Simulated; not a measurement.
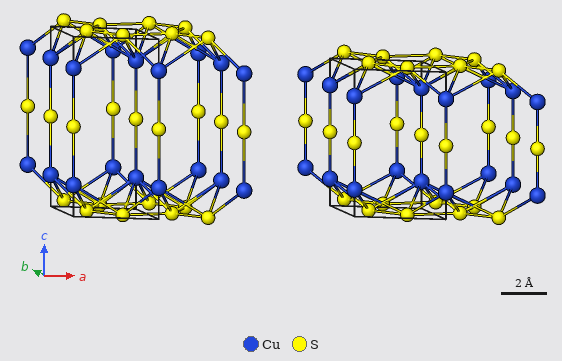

Two geometries of crystalline Cu2S3 (a generated structure, set up in P6/mmm) (coarse preliminary run), drawn at one scale. One is the start of a relaxation, the other its converged end. A ball-and-stick model of the cell of the calculation, repeated 2 × 2 × 1 with one cell outlined, seen slightly off an axis.

These are results of DFT PBE, scalar-relativistic, plane waves, PAW, not measurements. Set-up: plane-wave cutoff 420 eV; k-point mesh 6 × 6 × 2; occupations gaussian; smearing width 0.1 eV; collinear spin; cell and atoms relaxed; force threshold 0.04 eV/Å; at most 70 steps.

**Which one is relaxed?**

The right one is the relaxed one. The largest moves relative to the cell, 0.051 Å, are those of Cu atoms. S stays in place. The drawn cell changes as follows: a = b 3.975 → 4.263 Å (+7.2 %), c 8.154 → 6.676 Å (−18.1 %); the volume changes by −5.8 %. Near-neighbour distances that change, for instance: Cu–S 2.652 → 2.120 Å, Cu–Cu 2.850 → 2.436 Å, S–S 2.295 → 2.461 Å, Cu–S 2.702 → 2.746 Å. The space group stays P6/mmm (No. 191). After 6 accepted moves (7 points after the start) the energy has fallen by 356 meV per atom. Largest force component: 0.85 eV/Å at the start, 0.023 eV/Å at the end. Pressure: −0.88 GPa at the start and 0.08 GPa at the end. At 1 point the geometry stayed and the basis and grid were re-selected for the new cell (energy shift of less than 0.05 meV per atom at most each time). The program noted that the starting moments weren't kept. The run may lie on a higher electronic state than the lowest, so the end point isn't shown to be the ground-state structure. Cost: 81 s on 1 thread of Intel(R) Xeon(R) Platinum 8375C CPU @ 2.90GHz (Ice Lake), on a shared host, peak memory 0.49 GiB.

Limits of the set-up: the k-point mesh is coarse for a cell with partly filled bands.
